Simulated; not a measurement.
## Single-point calculation, with input and output: K₂PtO₆ (part 1 of 2)

System: K₂PtO₆ (9 atoms in the cell).
Method: DFT, r2SCAN+rVV10, plane waves, PAW, no spin polarisation.

The structure was built on a prototype by a generator; it need not be a known phase. The geometry comes from this level: r2scan-rvv10. Figures and captions count atoms from 1; the log counts them from 0 in places.

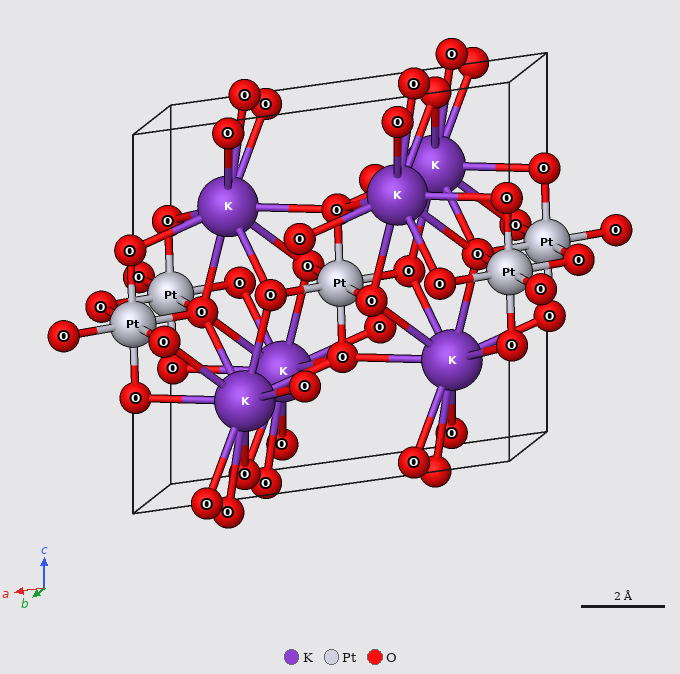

Fig. 1: The input geometry (ball-and-stick view of the cell 2 times as large as that of the calculation, set on its symmetry axes, seen at an oblique angle; bonded neighbours outside the cell are drawn too).

**Input**
```yaml
crystal:
  lattice:
    - [4.7954540681, -1.5143468402, 1.0097030098]
    - [4.7954540681, 1.5143468402, 1.0097030098]
    - [0.0370142791, 0.0, 9.4948732789]
  atoms:
    - { symbol: K, position: [0.2974004535, 0.2974004535, 0.2561753958] }
    - { symbol: K, position: [0.7025995465, 0.7025995465, 0.7438246042] }
    - { symbol: Pt, position: [0.0, 0.0, 0.5] }
    - { symbol: O, position: [0.0069551736, 0.0069551736, 0.3045598063] }
    - { symbol: O, position: [0.2532688657, 0.2532688657, 0.9682629743] }
    - { symbol: O, position: [0.7467311343, 0.7467311343, 0.0317370257] }
    - { symbol: O, position: [0.366165757, 0.366165757, 0.5258168166] }
    - { symbol: O, position: [0.633834243, 0.633834243, 0.4741831834] }
    - { symbol: O, position: [0.9930448264, 0.9930448264, 0.6954401937] }
kpoints:
  mp_grid: { grid: [10, 10, 4] }
  band_path:
    path:
      - [0.0, 0.0, 0.0]
      - [0.2749718714, -0.2749718714, 0.0]
      - [0.7250281286, 0.2749718714, 0.0]
      - [0.5, 0.5, 0.0]
      - [0.5, 0.5, 0.5]
      - [0.7304374932, 0.2695625068, 0.5]
      - [0.2695625068, -0.2695625068, 0.5]
      - [0.0, 0.0, 0.5]
      - [0.5, 0.0, 0.5]
    npoints: 1
hamiltonian:
  xc: r2scan
  dispersion: rvv10
scf:
  occupations: { method: fermi_dirac, width: 0.03 }
  n_extra_bands: 6
output:
  forces: true
  stress: true
  eigenvalues: true
  write_density: true
  write_potential: true
  elf: true
  volumetric_format: npy
```

Run on 4 threads of Arm Neoverse V2, 24 GiB of memory available, shared host.

Run as:
```bash
dft run input.yaml --threads 4 --pin off --max-ram 4608MiB --backend cpu --events-out ev --progress --plain --runs-dir out
```

**The program's output**
```
scf.n_extra_bands = 6 over 36 filled bands (N_el = 72.0): the run solves 42 bands
Engine: dft, aarch64-unknown-linux-gnu
Pseudopotentials: kind: paw
Pseudopotential: K, paw, valence charge 9, recommended cutoff 500 eV (meta_gga), K.paw
Pseudopotential: Pt, paw, valence charge 18, recommended cutoff 500 eV (meta_gga), Pt.paw
Pseudopotential: O, paw, valence charge 6, recommended cutoff 500 eV (meta_gga), O.paw
Functional definition: r2SCAN+rVV10
  parameter k0 = 0.174
  parameter k1 = 0.065
  parameter a1 = 4.9479
  exchange = r2scan_x(k0 = k0, k1 = k1, a1 = a1)
  correlation = r2scan_c + rvv10(11.95, 0.0093)
Crystal: 9 atoms, lattice volume = 137.790 Å³
Basis set: ecut = 500 eV, 3509 PW (Γ), exchange–correlation on 180×180×320 points (64 copies of the dense FFT grid, shifted against one another)
Bands: 42, of which v1, the nominal top of the filled ones, is band 36 counted from 1 (35 counted from 0)
Symmetry: 4 space group operations
Space group: C2/m (ITA 12), of the structure as read, at distance tolerance 5.2e-5 Å
k-points: 117 of 400
Non-local potential: K, projectors of the file, l = 0: 3, l = 1: 2, l = 2: 2
Non-local potential: Pt, projectors of the file, l = 0: 3, l = 1: 2, l = 2: 2, l = 3: 1
Non-local potential: O, projectors of the file, l = 0: 2, l = 1: 2, l = 2: 1
PAW form: soft (Blöchl's): semilocal exchange-correlation on the pseudo side does not see the compensation charge
rVV10 density: all electrons in the spheres
PAW frozen core: K, regenerated for the run's functional (the file was generated under x = pbe(κ = 0.804, μ = 0.2195149727645171), c = pbe(β = 0.06672455060314922))
PAW frozen core: Pt, regenerated for the run's functional (the file was generated under x = pbe(κ = 0.804, μ = 0.2195149727645171), c = pbe(β = 0.06672455060314922))
PAW frozen core: O, regenerated for the run's functional (the file was generated under x = pbe(κ = 0.804, μ = 0.2195149727645171), c = pbe(β = 0.06672455060314922))
PAW one-centre angular grid: K, 302 points (default); XC on 160 Gauss nodes
PAW one-centre angular grid: Pt, 590 points (default); XC on 160 Gauss nodes
PAW one-centre angular grid: O, 302 points (default); XC on 160 Gauss nodes
Initial density: superposition of atomic densities (neutral atoms: chi_scale 0, normalization atom), corrected by the library's trained network
Initial wavefunctions: pseudopotential atomic-orbital guess
Functional: x = r2scan, c = r2scan + rvv10(b = 11.95, C = 0.0093); τ floored in thin density (d = 2e-4 eV/Å³)
SCF iter   1: F=—  HF=-19015.562409 eV  |F-HF|=—  |Δ(HF+E_count)|=         —  Δρ=2.24e-2  dr2=1.83e0  dr2_τ=3.78e-1  ethr=1.77e-3  ⟨swp⟩=7.4  Hψ=20801  notcnv=0  defer=11
preconditioner: auto → LDOS  [metal: Δε(μ)=0.007 eV  Ē_g=11.706 eV  σ=0.030 eV  W_gap=0.06  n_scr=30 (ndim 8)  ℏωp=24.5 eV  f_vac=0.174  D(μ)=16.24/eV (n_scr^D=220)  β→1.0]
SCF iter   2: F=—  HF=-19015.590387 eV  |F-HF|=—  |Δ(HF+E_count)|=   2.80e-2  Δρ=1.65e-2  dr2=6.55e-1  dr2_τ=1.96e-2  ethr=1.77e-3  ⟨swp⟩=2.7  Hψ=6421  notcnv=0  defer=33
SCF iter   3: F=—  HF=-19015.640608 eV  |F-HF|=—  |Δ(HF+E_count)|=   5.02e-2  Δρ=2.88e-2  dr2=2.69e0  dr2_τ=1.19e-1  ethr=9.09e-4  ⟨swp⟩=2.6  Hψ=5419  notcnv=0  defer=33  recentre
SCF iter   4: F=—  HF=-19015.589341 eV  |F-HF|=—  |Δ(HF+E_count)|=   5.13e-2  Δρ=9.78e-3  dr2=3.80e-1  dr2_τ=9.71e-3  ethr=9.09e-4  ⟨swp⟩=2.0  Hψ=6148  notcnv=0  defer=33
SCF iter   5: F=—  HF=-19015.579867 eV  |F-HF|=—  |Δ(HF+E_count)|=   9.47e-3  Δρ=4.12e-3  dr2=2.88e-2  dr2_τ=6.05e-4  ethr=5.28e-4  ⟨swp⟩=1.7  Hψ=4971  notcnv=0  defer=33
SCF iter   6: F=—  HF=-19015.579212 eV  |F-HF|=—  |Δ(HF+E_count)|=   6.55e-4  Δρ=4.33e-3  dr2=4.79e-2  dr2_τ=1.04e-3  ethr=4.00e-5  ⟨swp⟩=1.7  Hψ=5042  notcnv=0  defer=33
SCF iter   7: F=—  HF=-19015.576921 eV  |F-HF|=—  |Δ(HF+E_count)|=   2.29e-3  Δρ=3.07e-3  dr2=3.30e-2  dr2_τ=1.03e-3  ethr=4.00e-5  ⟨swp⟩=2.0  Hψ=5162  notcnv=0  defer=33
SCF iter   8: F=—  HF=-19015.576047 eV  |F-HF|=—  |Δ(HF+E_count)|=   8.74e-4  Δρ=1.20e-3  dr2=3.76e-3  dr2_τ=4.39e-5  ethr=4.00e-5  ⟨swp⟩=1.7  Hψ=5246  notcnv=0  defer=33
SCF iter   9: F=—  HF=-19015.575839 eV  |F-HF|=—  |Δ(HF+E_count)|=   2.08e-4  Δρ=3.52e-4  dr2=2.23e-4  dr2_τ=9.92e-6  ethr=5.23e-6  ⟨swp⟩=1.7  Hψ=4977  notcnv=0  defer=33
SCF iter  10: F=—  HF=-19015.575839 eV  |F-HF|=—  |Δ(HF+E_count)|=   2.80e-7  Δρ=4.87e-4  dr2=1.03e-3  dr2_τ=2.41e-5  ethr=3.10e-7  ⟨swp⟩=1.0  Hψ=4905  notcnv=0  defer=33
SCF iter  11: F=—  HF=-19015.575829 eV  |F-HF|=—  |Δ(HF+E_count)|=   1.03e-5  Δρ=9.86e-5  dr2=1.70e-5  dr2_τ=1.22e-6  ethr=3.10e-7  ⟨swp⟩=1.0  Hψ=4881  notcnv=0  defer=33
SCF iter  12: F=—  HF=-19015.575993 eV  |F-HF|=—  |Δ(HF+E_count)|=   1.64e-4  Δρ=5.27e-5  dr2=4.72e-6  dr2_τ=1.00e-7  ethr=2.36e-8  ⟨swp⟩=1.0  Hψ=4939  notcnv=0  defer=33
SCF iter  13: F=—  HF=-19015.575992 eV  |F-HF|=—  |Δ(HF+E_count)|=   3.57e-7  Δρ=2.87e-5  dr2=9.75e-7  dr2_τ=6.47e-8  ethr=6.55e-9  ⟨swp⟩=1.0  Hψ=4881  notcnv=0  defer=33
SCF iter  14: F=—  HF=-19015.575992 eV  |F-HF|=—  |Δ(HF+E_count)|=   1.83e-7  Δρ=8.23e-6  dr2=1.09e-7  dr2_τ=4.57e-9  ethr=1.35e-9  ⟨swp⟩=2.2  Hψ=5678  notcnv=0  defer=33
SCF iter  15: F=-19015.575992 eV  HF=-19015.575992 eV  |F-HF|=6.87e-9  |Δ(HF+E_count)|=   4.78e-9  Δρ=3.73e-6  dr2=2.05e-8  dr2_τ=8.23e-10  ethr=1.39e-10  ⟨swp⟩=10.1  Hψ=29987  notcnv=0
SCF 1 converged in 15 iterations: F = -19015.575992 eV  dr2 = 2.05e-8
  greatest PAW one-centre occupation: 1.001 electrons in one spin orbital (limit 2), on the Pt atom at site 2 (counted from 0), in its partial waves of l = 0
```

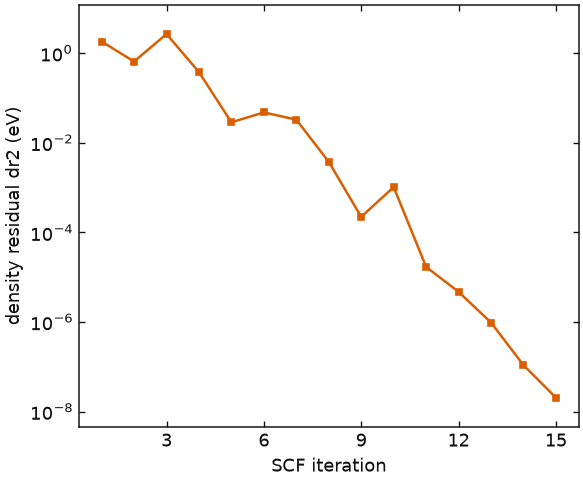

Fig. 2: Convergence of the self-consistent field: density residual dr2 against the SCF iteration. The residual falls unevenly and jumps up by a factor of two or more 2 times on the way down.

```
NSCF: frozen V_eff on 9 k-points
SCF converged after 15 iterations
Free energy (F): -19015.575992 eV
Harris-Foulkes:  -19015.575992 eV  (|F-HF|=6.87e-9)
Internal energy: -19015.529852 eV  (E = F + TS)
E sigma→0 (E₀):  -19015.552922 eV
Entropy (-TS):   -0.046140 eV (-5.127 meV/atom)
Fermi energy:    4.747661 eV
--- Per-component energies (eV) ---
  E_band       = -820.129751
  E_kinetic    = 2180.514895
  E_local      = -8705.340458  (includes V_loc(G=0)·N_el)
  E_nonlocal   = 507.832597
  E_hartree    = 3501.520538
  E_xc         = -946.129226
  E_vxc        = -1335.962369  (∫ρ·V_xc dr)
  E_paw        = -12005.169625  (= ΣΔE_a)
  E_vpaw       = -555.769711  (= ΣTr[D̂ρ^β])
  E_aug_tail   = 0.004443  (compensation charges beyond the density's cutoff)
  E_vtau       = 85.546668  (kinetic-family band-sum trace: ∫τ·v_τ [+ j·A + Jᵃ·Aᵃ] dr)
  E_ewald      = -3547.947507
  E_core_change = -0.815510  (= ΣΔE_core)
  E_smearing   = -0.046140  (= −TS)
  E_closure    = 0.000000  (closes the sum)
  Σ components = -19015.575992   (vs F -19015.575992, Δ=0.00e0)
--- Forces (eV/Å), atoms counted from 1 ---
  atom   1  K      0.00316622     0.00000000    -0.07377121
  atom   2  K     -0.00316622    -0.00000000     0.07377121
  atom   3  Pt    -0.00000000     0.00000000     0.00000000
  atom   4  O     -0.00316833    -0.00000000     0.05376862
  atom   5  O     -0.02476405     0.00000000     0.19685932
  atom   6  O      0.02476405    -0.00000000    -0.19685932
  atom   7  O      0.01759895     0.00000000    -0.00494637
  atom   8  O     -0.01759895    -0.00000000     0.00494637
  atom   9  O      0.00316833     0.00000000    -0.05376862
  max |Σ_I F_I| component: 2.08e-17 eV/Å
--- Stress (GPa, compression-positive) ---
        0.053447      -0.000000       0.079163
       -0.000000       1.274222       0.000000
        0.079162       0.000000      -0.511253
  P = ⅓ Tr σ = 0.2721 GPa (2.721 kbar)
--- Band table (eV; the first three rows and the last of 117) ---
  k-point 0: bands = ["-98.4073", "-52.1064", "-51.8120", "-51.6313", "-24.7014", "-24.6935", "-17.5809", "-15.2874", "-14.1654", "-13.4523", "-13.3090", "-9.2814", "-7.4916", "-7.4406", "-7.3314", "-7.3121", "-6.7839", "-6.7712", "-2.9848", "-2.9400", "-2.8941", "-1.6858", "-1.5178", "-0.3711", "0.0754", "1.4316", "1.4972", "2.0812", "2.5781", "2.6005", "2.9780", "3.6544", "3.7538", "3.7580", "3.8289", "4.9838", "5.2040", "5.3600", "8.3301", "8.5423", "10.3450", "10.5226"]
  k-point 1: bands = ["-98.4073", "-52.1064", "-51.8120", "-51.6313", "-24.7003", "-24.6946", "-17.5808", "-15.2876", "-14.1655", "-13.4523", "-13.3090", "-9.2808", "-7.4921", "-7.4377", "-7.3300", "-7.3160", "-6.7820", "-6.7731", "-2.9839", "-2.9421", "-2.8949", "-1.6863", "-1.5227", "-0.3711", "0.0925", "1.4210", "1.5208", "2.0812", "2.5836", "2.5960", "2.9173", "3.6506", "3.7584", "3.7585", "3.8526", "4.9970", "5.2035", "5.3502", "8.3298", "8.5645", "10.4697", "10.5233"]
  k-point 2: bands = ["-98.4073", "-52.1064", "-51.8120", "-51.6313", "-24.6980", "-24.6969", "-17.5807", "-15.2878", "-14.1655", "-13.4523", "-13.3090", "-9.2803", "-7.4924", "-7.4349", "-7.3256", "-7.3230", "-6.7778", "-6.7773", "-2.9830", "-2.9442", "-2.8958", "-1.6867", "-1.5275", "-0.3712", "0.1099", "1.4089", "1.5468", "2.0812", "2.5886", "2.5947", "2.8547", "3.6480", "3.7587", "3.7632", "3.8730", "5.0109", "5.2031", "5.3397", "8.3296", "8.5861", "10.5239", "10.6390"]
  k-point 116: bands = ["-98.4073", "-52.1064", "-51.8120", "-51.6314", "-24.6937", "-24.6936", "-17.5798", "-15.1363", "-14.1477", "-13.7677", "-13.3862", "-9.2737", "-7.4373", "-7.3371", "-7.2258", "-7.1803", "-6.7826", "-6.7784", "-2.9834", "-2.8270", "-2.4697", "-1.7754", "-1.4260", "-0.3615", "-0.0036", "1.2278", "1.5247", "1.8669", "2.1857", "2.5109", "2.6459", "3.1682", "3.7246", "3.7374", "3.8573", "4.8268", "5.2268", "5.3355", "8.6582", "9.0912", "10.5197", "11.5889"]
```

**File rho_z.tsv**
```
# z_ang	rho[e/angstrom^3]
# format = dft-planar-average/11
# lattice	4.795454068	-1.514346840	1.009703010
# lattice	4.795454068	1.514346840	1.009703010
# lattice	0.037014279	0.000000000	9.494873279
# sites	9
# site	19	2.861822577	0.000000000	3.032925186
# site	19	6.766099839	0.000000000	8.481354112
# site	78	0.018507140	0.000000000	4.747436639
# site	8	0.077979493	0.000000000	2.905802086
# site	8	2.464917981	0.000000000	9.704986914
# site	8	7.163004435	0.000000000	1.809292385
# site	8	3.531324868	0.000000000	5.732001375
# site	8	6.096597547	0.000000000	5.782277923
# site	8	9.549942923	0.000000000	8.608477212
0.000000	6.308941e-1
0.118687	6.128279e-1
0.237374	5.691543e-1
0.356060	5.159668e-1
0.474747	4.522274e-1
0.593434	3.691517e-1
0.712121	2.743651e-1
0.830808	1.890398e-1
0.949495	1.275247e-1
1.068181	8.918326e-2
1.186868	6.833042e-2
1.305555	6.208362e-2
```

Time and hardware: the r2SCAN+rVV10 single point behind this (9 atoms in its input) took 41 s (wall time) on 4 threads of Arm Neoverse V2. The machine was shared, and the program was a development build.
